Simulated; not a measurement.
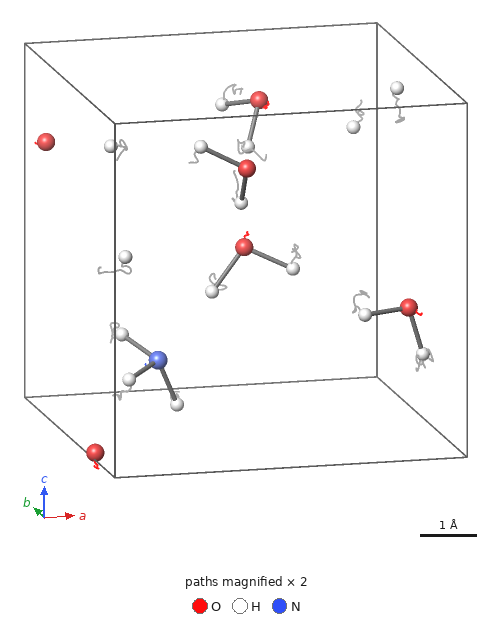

Molecular dynamics of a periodic cell with 6 H2O + 1 NH3 at 0.73 g/cm³, 35 fs long. It starts from the last geometry of an earlier run, with fresh velocities. Lines trace each atom's path, in the colour of its element; spheres stand at the starting positions. The excursions are magnified 2 times. Seen slightly off an axis in the simulation cell.

Computed with DFT r2SCAN-D3(BJ), scalar-relativistic, plane waves, PAW. Run with plane-wave cutoff 500 eV; k-point mesh 1 × 1 × 1; Fermi-Dirac smearing 0.05 eV; low-accuracy preset; Langevin thermostat (NVT); set temperature 300 K; time step 0.5 fs; friction 0.05 per fs.

> What do the traces tell about the motion?

Root-mean-square distances from the starting positions over the second half, with the common drift of all atoms taken out: H 0.20 Å, O 0.12 Å, N 0.12 Å. The heavy atoms stay within a fraction of a molecule's size of their starting places; so short a run doesn't tell a liquid from a solid.

Limits of the set-up: the program's low-accuracy preset was used; the periodic images lie only 6.6 Å apart, so the values are limited by the cell's size.

Cost: 13 min on 1 thread of Arm Neoverse V1, on a shared host, peak memory 0.55 GiB.
